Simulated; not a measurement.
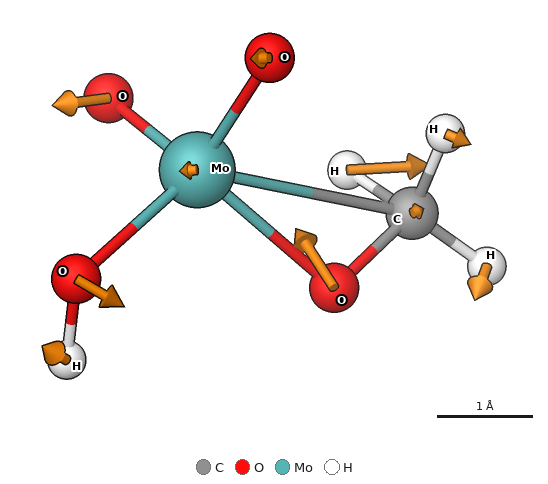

A relaxation of CH4MoO4 (coarse preliminary run). The starting structure is drawn; orange arrows show the displacements, at their true length. The two geometries are superimposed by the best rigid fit.

Style: ball-and-stick. Shown from a free direction.

The start comes from a force field.

Level of theory: RKS PBE-D4/def2-SVP. (force threshold 0.03 eV/Å; at most 200 steps)

**What did the optimiser do to the structure, and how much energy did it gain?**

The largest moves after the best rigid fit, 0.93 Å, are those of O and H atoms. Largest moves by element: O 0.93 Å, H 0.92 Å, Mo 0.21 Å, C 0.16 Å. Some distances before and after: C–Mo 2.795 → 3.066 Å, Mo–O 2.059 → 1.865 Å, Mo–O 2.062 → 1.890 Å, Mo–O 1.788 → 1.703 Å. Bond angles that change, for instance: C–O–Mo 106.9° → 138.1°, Mo–O–H 104.0° → 121.8°, H–C–H 113.7° → 108.9°. Among other motions, groups turn about Mo–O by about 70°. Over 18 accepted moves (22 points after the start) the energy falls by 152.4 kJ/mol. The largest force component goes from 3 to 0.019 eV/Å. The line search rejected the trial steps at points 6, 8, 16, 20 of the run, counted from 0. The forces were under the threshold at step 13 (counted from 0), but the run went on from there.

Time and hardware: the run behind this (10 atoms in its input) needed 32 s (wall time) on 4 threads of Arm Neoverse V2. The command was `dft run in.yaml --threads 4 --pin off --events-out ev --progress --plain --max-ram 11315MiB`. The host was shared with other jobs. The program was a development build.
